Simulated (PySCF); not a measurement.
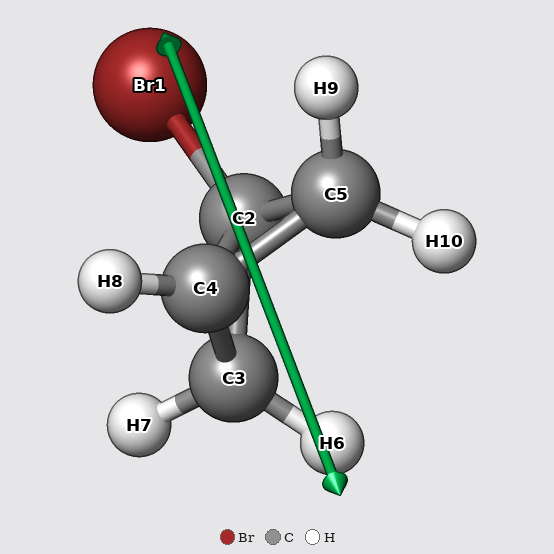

The double arrow shows the direction of the transition dipole to excited singlet state 9 (its length means nothing). The geometry was computed by an optimisation with PBE0-D3(BJ)/def2-SVP. No frequency run is at hand to confirm it as a minimum. Properties computed with TDDFT B3LYP/def2-SVPD, vertical, gas phase, core orbitals frozen in the response (PySCF 2.14.0).

How is the transition polarised?

Close to the long direction Br1···C4.

Where does the transition lie, and how strong is it?

7.57 eV (164 nm), oscillator strength 0.098, mainly HOMO → LUMO+5 (weight 0.84); transition dipole 1.85 D.

Timing: the TDDFT B3LYP/def2-SVPD run behind this (10 atoms in its input) took 53 s (wall time) on one thread (processor not recorded).
